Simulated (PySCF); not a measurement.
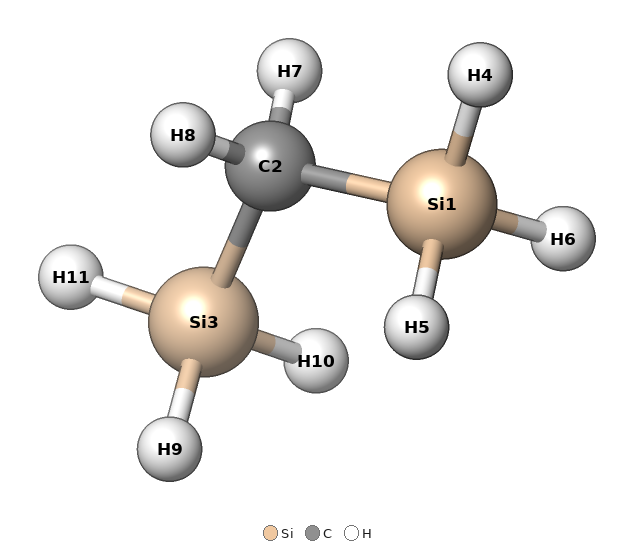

Computed geometry: GFN2-xTB optimisation. No frequency run is at hand to confirm it as a minimum. Properties computed with B3LYP/pcJ-1 indirect spin-spin coupling, non-relativistic, gas phase (PySCF 2.14.0). Isotopes: 13C, 1H, 29Si.

Give the spin–spin coupling constants of these pairs, with the number of bonds between them: Si1/H5, Si3/H8, Si1/H10, Si1/H9, Si3/H5.

```tsv
pair	bonds apart	J (Hz)
Si1, H5	1	−208.5
Si3, H8	2	7.5
Si1, H10	3	−1.5
Si1, H9	3	−1.5
Si3, H5	3	−1.5
```

The geometry is semi-empirical. Around Si such bond lengths and angles can be off by a tenth of an ångström or more and by several degrees, and values that hang on the shape move with them.

The B3LYP/pcJ-1 indirect spin-spin coupling run behind this (11 atoms in its input) took 14 s of wall time on one thread (processor not recorded).
